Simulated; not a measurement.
ClFMoOS

```
atom    x (Å)    y (Å)    z (Å)
   O  -0.3470  -0.1132   1.6758
  Mo   0.0614  -0.0679   0.0689
   F   1.5969  -1.0273  -0.2254
   S  -1.5198  -0.9324  -0.9977
  Cl   0.2584   2.0671  -0.5631
```

Geometry: PBE0-D4/def2-TZVP; core potentials replace the inner electrons of Mo.

All numbers below come from RKS PBE0-D4/def2-TZVPP.

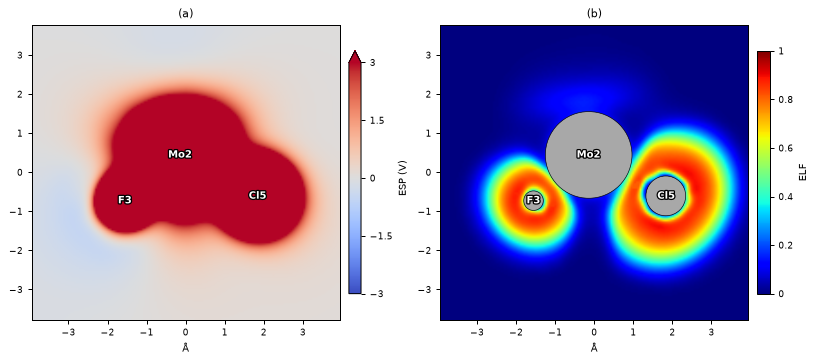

Figure 1. (a) molecular electrostatic potential; (b) ELF on the plane of atoms F3, Mo2 and Cl5. Grey discs cover the atomic cores in the ELF map.

What do the fields say about this system?

- Atoms in the plane: Mo, F and Cl.
- Mo–F (1.83 Å): the ELF peaks at about 0.80 in the valence shell of F, 0.5 Å from its nucleus, and drops to about 0.25 between the two atoms.
- Mo–Cl (2.24 Å): the ELF peaks at about 0.85 in the valence shell of Cl, 0.8 Å from its nucleus, and is about 0.40 at the midpoint.
- In this plane, outside the dense part of the molecule, the potential is most negative (−0.5 V) near F3.

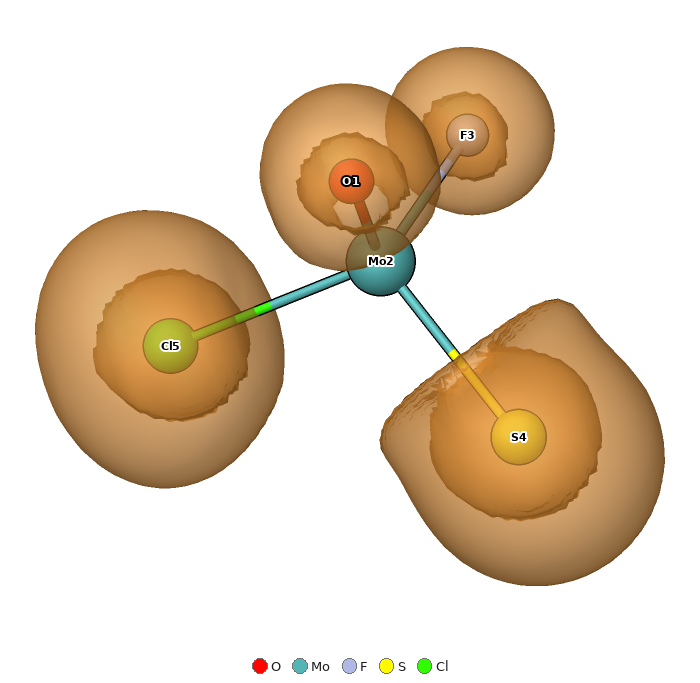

Figure 2. Isosurface of the electron localisation function at 0.75 (orange), seen at a tilt. Only the valence region is drawn (cores and ρ < 0.01 e/Å³ removed).

Describe the localisation domains.

The surface consists of one ring or bowl of non-bonding electrons around S, one region wrapped around Cl (its valence shell), one region wrapped around F (its valence shell) and one region wrapped around O (its valence shell).


Mo–O (1.66 Å): the ELF peaks at about 0.75 in the valence shell of O, 0.5 Å from its nucleus, and is about 0.40 at the midpoint.

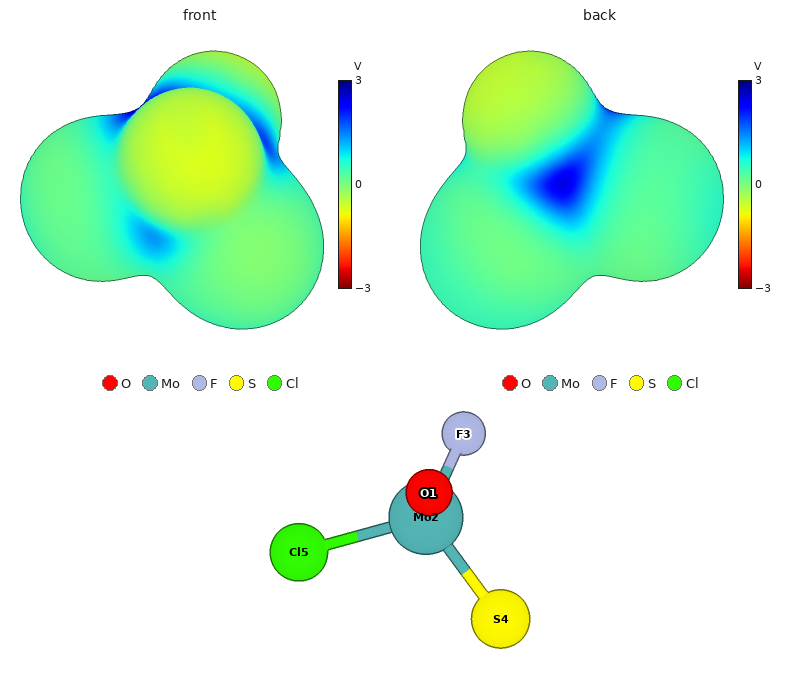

Figure 3. The molecular electrostatic potential painted on the density surface at 0.002 e/bohr³, seen from the front and from behind; the colour scale runs from red (negative) to blue (positive). The bare structure is drawn below in the same view.

Which sites attract a positive test charge, and which a negative one?

A positive charge is drawn to the negative regions and a negative charge to the positive ones. The most negative region (about −0.7 V, or −16 kcal/mol for a unit charge) lies over O1, the most positive (about +2.5 V, or +58 kcal/mol for a unit charge) over Mo2.

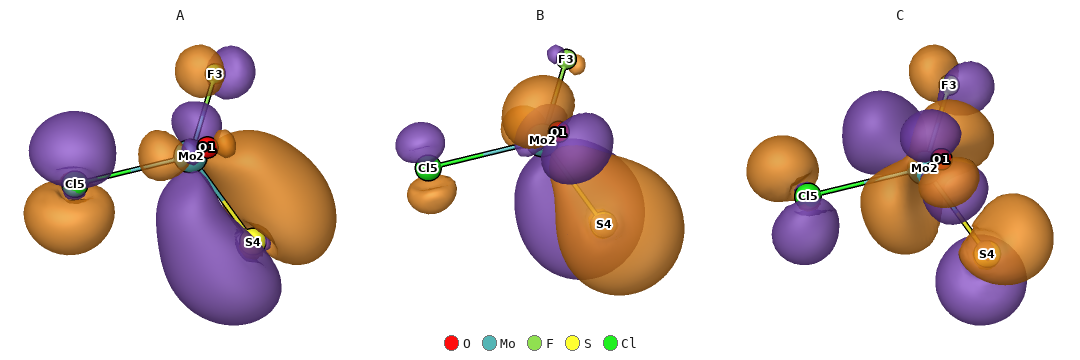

Figure 4. Three frontier orbitals at ±0.1 Å⁻³ᐟ² (orange and purple are the two phases), in no order.

Order the three orbitals by energy and name them.

A is the HOMO−1 (−9.00 eV). It lies mainly on S4 (about 60 %), Mo2 (about 20 %) and Cl5 (about 15 %). B is the HOMO (−8.43 eV). Its weight (Hirshfeld) is mainly on S4 (about 70 %), O1 (about 15 %) and Mo2 (about 10 %); largely a lone pair of S4. C is the LUMO (−3.77 eV). Its weight (Hirshfeld) is mainly on Mo2 (about 55 %), S4 (about 20 %), Cl5 (about 10 %), F3 (about 5 %) and O1 (about 5 %).

What is the HOMO–LUMO gap?

4.66 eV between the orbital energies.

Cost: the PBE0-D4/def2-TZVPP single point behind this (5 atoms in its input) took 2.8 s of wall time on 4 threads of Arm Neoverse V1. Command: `dft run in.yaml --threads 4 --pin off --events-out ev --progress --plain --max-ram 10444MiB`. The host was shared, and the program was a development build.
